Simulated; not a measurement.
A series of calculations on C₂H₈BrNSi

## 1. Relaxation

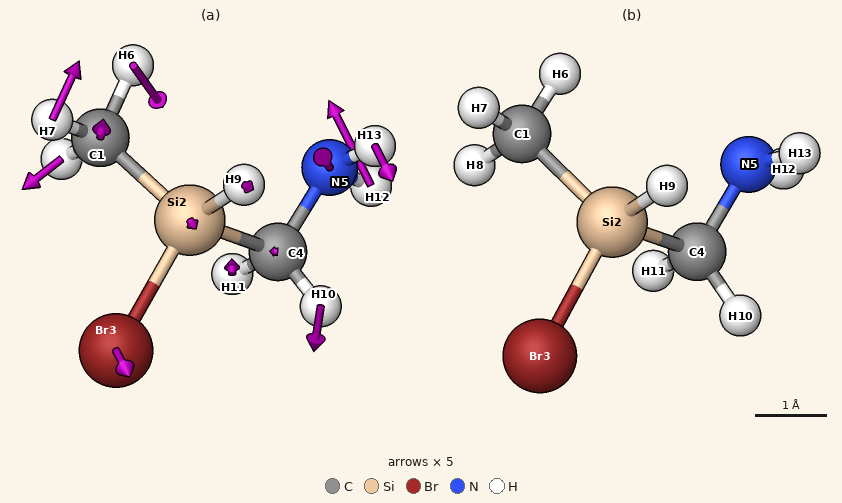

The structure of C₂H₈BrNSi before (left) and after (right) a relaxation, at one scale. The purple arrows give the displacements, 5 times their true length.

The picture is a ball-and-stick view, seen at a tilt.

The run was meant to prepare an end point of a later path (inversion) calculation, from a guessed geometry; whether the relaxed structure still is that end point isn't judged here.

The calculation used RKS PBE-D4/def2-SVP.

Input
```yaml
crystal:
  periodic: [false, false, false]
  atoms:
    - { symbol: C, position_ang: [-1.745, -0.2028, 0.6457] }
    - { symbol: Si, position_ang: [0.0273, -0.1877, 0.9365] }
    - { symbol: Br, position_ang: [0.4836, -1.9851, 2.1342] }
    - { symbol: C, position_ang: [1.0953, -0.2554, -0.6577] }
    - { symbol: "N", position_ang: [0.8372, 0.9243, -1.4997] }
    - { symbol: H, position_ang: [-2.0835, 0.7429, 0.0576] }
    - { symbol: H, position_ang: [-2.3251, -0.136, 1.5788] }
    - { symbol: H, position_ang: [-2.0779, -1.0225, 0.065] }
    - { symbol: H, position_ang: [0.4439, 1.0293, 1.7642] }
    - { symbol: H, position_ang: [2.089, -0.3816, -0.4067] }
    - { symbol: H, position_ang: [0.6968, -1.1424, -1.2089] }
    - { symbol: H, position_ang: [1.3552, 0.8177, -2.3468] }
    - { symbol: H, position_ang: [1.2236, 1.7644, -1.0473] }
basis:
  gaussian: { orbitals: def2-SVP }
hamiltonian:
  xc: pbe
  dispersion: d4
relax:
  f_tol: 0.015
  max_steps: 40
```

Launched with:
```bash
dft run input.yaml --threads 2 --pin off --max-ram 3072MiB --backend cpu --events-out ev --progress --plain --runs-dir out
```

### What changed between the two?

H12 moves most after the best rigid fit: 0.27 Å. By element the largest moves are H 0.27 Å, N 0.16 Å, Br 0.13 Å, C 0.07 Å, Si 0.04 Å. Some distances before and after: C4–H10 1.033 → 1.119 Å, C1–Si2 1.796 → 1.877 Å, Si2–Br3 2.208 → 2.264 Å, C1–H6 1.164 → 1.110 Å. Bond angles that change, for instance: H6–C1–H7 103.0° → 109.3°, H10–C4–H11 111.5° → 106.0°, Si2–C4–N5 110.4° → 106.0°. The energy falls by 0.401 eV in 7 accepted moves (8 points after the start). The largest force component goes from 3.5 to 0.0085 eV/Å. The line search rejected the trial step at point 2 of the run, counted from 0. Cost: 30 s on 2 threads of Arm Neoverse V2, on a shared host, peak memory 0.18 GiB.

## 2. Relaxation

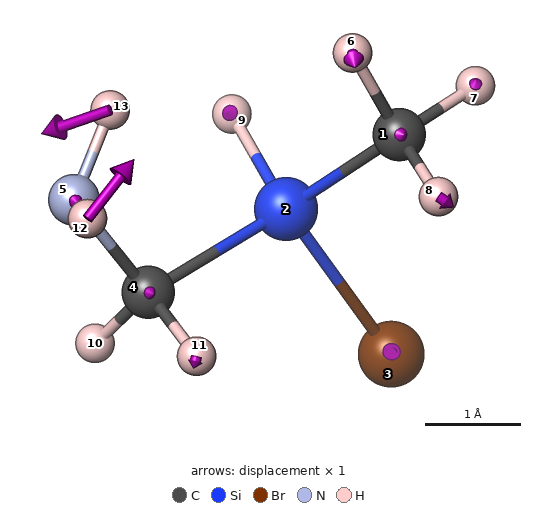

A relaxation of C2H8BrNSi. The starting structure is drawn; purple arrows show the displacements, at their true length. The two geometries are superimposed by the best rigid fit.

Style: ball-and-stick. Shown from a free direction.

The run was meant to prepare an end point of a later path (inversion) calculation, from a guessed geometry; whether the relaxed structure still is that end point isn't judged here.

These are results of an electronic-structure code, RKS PBE-D4/def2-SVP, not measurements. (no spin polarisation; force threshold 0.015 eV/Å; at most 40 steps)

Question: Which element moves most?

Answer: Hydrogen: up to 0.85 Å, against 0.20 Å for bromine.

Question: What did the optimiser do to the structure, and how much energy did it gain?

Answer: The energy falls by 0.571 eV in 8 accepted moves (9 points after the start). The largest force component goes from 3.9 to 0.012 eV/Å. The line search rejected the trial step at point 6 of the run, counted from 0. The largest move after the best rigid fit is that of H13, 0.85 Å. By element the largest moves are H 0.85 Å, Br 0.20 Å, N 0.11 Å, C 0.11 Å, Si 0.03 Å. Among the contacts that change: C1–Si2 1.796 → 1.885 Å, C4–H10 1.033 → 1.111 Å, Si2–Br3 2.208 → 2.265 Å, C1–H6 1.164 → 1.110 Å. Among the angles between lasting bonds that change: Si2–C4–H11 103.8° → 110.4°, H10–C4–H11 111.5° → 105.3°, H6–C1–H7 103.0° → 107.9°. Among other motions, groups turn about C4–N5 by about 55°. Cost: 34 s on 2 threads of Arm Neoverse V2, on a shared host, peak memory 0.18 GiB.

## 3. Path

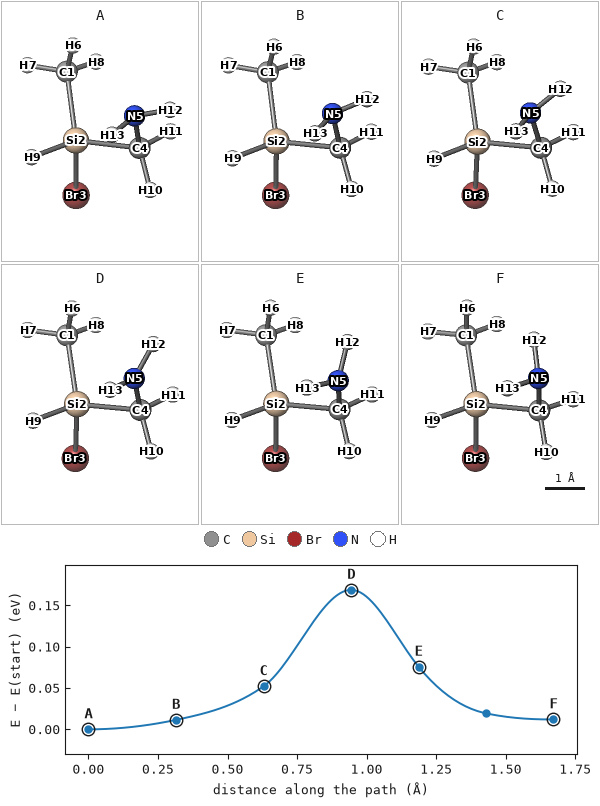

A search for the minimum-energy path of C2H8BrNSi by the nudged elastic band. Images are numbered from 0 (start) to 6 (end). Frames A to F are images 0, 1, 2, 3, 4, 6. The picture is a ball-and-stick view, seen from a free direction.

Theory: RKS PBE-D4/def2-SVP. Set-up: 5 movable images; climbing image; force threshold 0.03 eV/Å; iteration limit 60; starting path by image-dependent pair potential.

**Read off the barrier and say what moves.**

The highest point, image 3, lies 0.169 eV above the start and 0.157 eV above the end; the end is at +0.012 eV relative to the start. The motion is an umbrella inversion at N5. No bond forms or breaks between the ends. Bond angles that change up to the highest image, for instance: H12–N5–H13 106.1° → 117.7°, C4–N5–H13 110.2° → 120.7°. The band converged in 5 iterations. The largest component of the band force went from 0.69 to 0.014 eV/Å. The climbing image converged on the top of the path. Its vibrational analysis gives one imaginary mode (604i cm⁻¹), as a transition state must have.
